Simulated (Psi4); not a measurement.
# C2HF3 (trifluoroethylene): wB97X/def2-SVPD

Aim: the vertical ionisation energy of C2HF3 (trifluoroethylene) at wB97X/def2-SVPD, from 2 runs. 

Program for the calculation: Psi4 1.11.

## Step 1: The structure to begin with

C2HF3 has 6 atoms, charge 0, and is taken as a singlet. SMILES: `FC=C(F)F`. The coordinates come from a PBE0-D4/def2-TZVP relaxation.

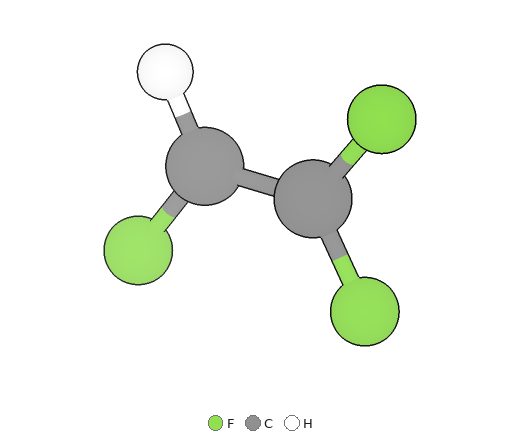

The structure, seen from a chosen angle (fluorine green, carbon grey, hydrogen white).

## Step 2: Energy and forces at wB97X/def2-SVPD

calc.in reads:

```
memory 1600 mb

molecule mol {
  F
  C 1 R2
  C 2 R3 1 A3
  F 3 R4 2 A4 1 D4
  F 3 R5 4 A5 2 D5
  H 2 R6 3 A6 4 D6

  R2 = 1.332299
  R3 = 1.320226
  A3 = 120.77303
  R4 = 1.307647
  A4 = 125.15623
  D4 = -0.00329
  R5 = 1.312476
  A5 = 111.93406
  D5 = 179.99605
  R6 = 1.079582
  A6 = 122.82721
  D6 = -179.99264
  symmetry c1
  no_reorient
  no_com
}

set puream true
set e_convergence 1e-09
set d_convergence 1e-08
set scf_type pk
set dft_radial_points 99
set dft_spherical_points 590

E = gradient("wb97x/def2-SVPD")
```

The run is started by

```sh
psi4 calc.in calc.out -n 1
```

calc.out:

```text
[...]
  Running in c1 symmetry.
[...]
  Nuclear repulsion =  173.973909180387977
[...]
  Multiplicity = 1
[...]
  Nalpha       = 20
  Nbeta        = 20
[...]
    Number of basis functions: 117
[...]
   @RKS iter   1:  -375.86927535820951   -2.77587e-01   3.64717e-03 ADIIS/DIIS
[...]
   @RKS iter  13:  -375.93955398047888   -7.95808e-13   1.06557e-09 DIIS
[...]
    Orbital Energies [Eh]
    ---------------------
    Doubly Occupied:
       1A    -24.819912     2A    -24.819556     3A    -24.793049
       4A    -10.463060     5A    -10.377733     6A     -1.430058
       7A     -1.368441     8A     -1.359574     9A     -0.926303
      10A     -0.783052    11A     -0.729039    12A     -0.710327
      13A     -0.674422    14A     -0.647309    15A     -0.599470
      16A     -0.593362    17A     -0.587104    18A     -0.565448
      19A     -0.520129    20A     -0.373427
[...]
  @RKS Final Energy:  -375.93955398047888
   => Energetics <=
    Nuclear Repulsion Energy =            173.9739091803879774
    One-Electron Energy =                -865.0146877983810327
    Two-Electron Energy =                 345.6944061058670741
    DFT Exchange-Correlation Energy =     -30.5931814683528991
    Empirical Dispersion Energy =           0.0000000000000000
    VV10 Nonlocal Energy =                  0.0000000000000000
    Total Energy =                       -375.9395539804788768
[...]
 Multipole Moments:
 ------------------------------------------------------------------------------------
     Multipole            Electronic (a.u.)      Nuclear  (a.u.)        Total (a.u.)
 ------------------------------------------------------------------------------------
 L = 1.  Multiply by 2.5417464519 to convert [e a0] to [Debye]
 Dipole X            :         -0.0001326            0.0002034            0.0000708
 Dipole Y            :         -1.9582969            2.3877713            0.4294745
 Dipole Z            :          0.0355058            0.2459146            0.2814204
 Magnitude           :                                                    0.5134645
[...]
  -Total Gradient:
     Atom            X                  Y                   Z
    ------   -----------------  -----------------  -----------------
       1        0.000001340706     0.000212373841     0.004341716188
       2       -0.000010610921    -0.001472462612     0.002892042261
       3        0.000007346124     0.002616832690    -0.001482703564
       4        0.000000336528     0.003873091477     0.001907680557
       5       -0.000002970194     0.000317016083    -0.004741720503
       6        0.000004568207    -0.005537216539    -0.002907859388
[...]
```

Run time: 53 s. Hardware: 1 thread of Intel Xeon Platinum 8259CL at 2.50GHz (Skylake/Cascade Lake), shared host; peak memory 0.87 GiB.

## Step 3: The doublet cation: the energy at U-wB97X/def2-SVPD

run.py reads:

```python
import psi4

psi4.set_memory('1600 MB')
psi4.set_num_threads(1)
psi4.core.set_output_file('output.dat', False)

geom = psi4.geometry("""
1 2
F
C 1 1.332299
C 2 1.320226 1 120.77303
F 3 1.307647 2 125.15623 1 -0.00329
F 3 1.312476 4 111.93406 2 179.99605
H 2 1.079582 3 122.82721 4 -179.99264
symmetry c1
no_reorient
no_com
""")

psi4.set_options({
    'basis': 'def2-SVPD',
    'reference': 'uks',
    'puream': True,
    'e_convergence': 1e-09,
    'd_convergence': 1e-08,
    'scf_type': 'pk',
    'dft_radial_points': 99,
    'dft_spherical_points': 590,
    'maxiter': 200,
})

result, w = psi4.energy("wb97x", molecule=geom, return_wfn=True)
psi4.oeprop(w, "MULLIKEN_CHARGES", "LOWDIN_CHARGES", "DIPOLE")
print('E =', round(result, 9))
```

The run is started by

```sh
python run.py
```

output.dat:

```text
[...]
  Running in c1 symmetry.
[...]
  Nuclear repulsion =  173.973909180387977
[...]
  Multiplicity = 2
[...]
  Nalpha       = 20
  Nbeta        = 19
[...]
    Number of basis functions: 117
[...]
   @UKS iter   1:  -375.48329427598497    1.08394e-01   3.53613e-03 ADIIS/DIIS
[...]
   @UKS iter  15:  -375.55589227539110   -1.70530e-12   6.38431e-09 DIIS
[...]
   @S^2 Observed:                7.522698609E-01
[...]
    Orbital Energies [Eh]
    ---------------------
    Alpha Occupied:
       1A    -25.112339     2A    -25.110040     3A    -25.099529
       4A    -10.808567     5A    -10.725189     6A     -1.717532
       7A     -1.661447     8A     -1.648647     9A     -1.266828
      10A     -1.065562    11A     -1.015844    12A     -1.004334
      13A     -0.973171    14A     -0.935796    15A     -0.898446
      16A     -0.872730    17A     -0.867502    18A     -0.838065
      19A     -0.811435    20A     -0.702827
    Alpha Virtual:
      21A     -0.220453    22A     -0.146867    23A     -0.102995
      24A     -0.056013    25A     -0.018774    26A     -0.001133
[...]
  @UKS Final Energy:  -375.55589227539110
   => Energetics <=
    Nuclear Repulsion Energy =            173.9739091803879774
    One-Electron Energy =                -853.2872594348142457
    Two-Electron Energy =                 334.1298550290405842
    DFT Exchange-Correlation Energy =     -30.3723970500054463
    Empirical Dispersion Energy =           0.0000000000000000
    VV10 Nonlocal Energy =                  0.0000000000000000
    Total Energy =                       -375.5558922753911020
[...]
 Multipole Moments:
 ------------------------------------------------------------------------------------
     Multipole            Electronic (a.u.)      Nuclear  (a.u.)        Total (a.u.)
 ------------------------------------------------------------------------------------
 L = 1.  Multiply by 2.5417464519 to convert [e a0] to [Debye]
 Dipole X            :         -0.0001169            0.0002034            0.0000866
 Dipole Y            :         -1.3451112            2.3877713            1.0426602
 Dipole Z            :          0.0203278            0.2459146            0.2662424
 Magnitude           :                                                    1.0761158
[...]
  Mulliken Charges: (a.u.)
   Center  Symbol    Alpha    Beta     Spin     Total
       1     F     4.70619  4.59349  0.11270 -0.29968
       2     C     2.98651  2.52706  0.45946  0.48643
       3     C     2.51077  2.18531  0.32545  1.30392
       4     F     4.68518  4.61936  0.06582 -0.30454
       5     F     4.67500  4.60002  0.07498 -0.27502
       6     H     0.43635  0.47476 -0.03840  0.08889
   Total alpha = 20.00000, Total beta = 19.00000, Total charge =  1.00000
  Lowdin Charges: (a.u.)
   Center  Symbol    Alpha    Beta     Spin     Total
[...]
```

The script printed:

```text
E = -375.555892275
```

Wall time 55 s (1 thread of Intel Xeon Platinum 8259CL at 2.50GHz (Skylake/Cascade Lake), shared host); peak memory 0.88 GiB.

## Step 4: Summary of results

At wB97X/def2-SVPD:

| quantity | value |
| --- | --- |
| singlet C2HF3: total energy | -375.93955 Eh |
| singlet C2HF3: dipole moment | 1.31 D |
| singlet C2HF3: HOMO energy | -10.16 eV |
| singlet C2HF3: LUMO energy | 2.42 eV |
| singlet C2HF3: HOMO–LUMO gap | 12.58 eV |
| singlet C2HF3: largest force on an atom | 0.322 eV/Å |
| doublet cation: total energy | -375.55589 Eh |
| doublet cation: HOMO energy (highest over α and β) | -19.12 eV |
| doublet cation: LUMO energy (lowest over α and β) | -10.71 eV |
| doublet cation: ⟨S²⟩ | 0.752 |
| vertical ionisation energy (to the doublet cation) | 10.440 eV |

In words: The vertical ionisation energy comes to 10.44 eV (1007 kJ/mol). The largest force (singlet C2HF3) is 0.32 eV/Å: the shape isn't a stationary point for this species at this level. The negative HOMO energy of the first species, 10.16 eV, lies 0.28 eV below that difference.
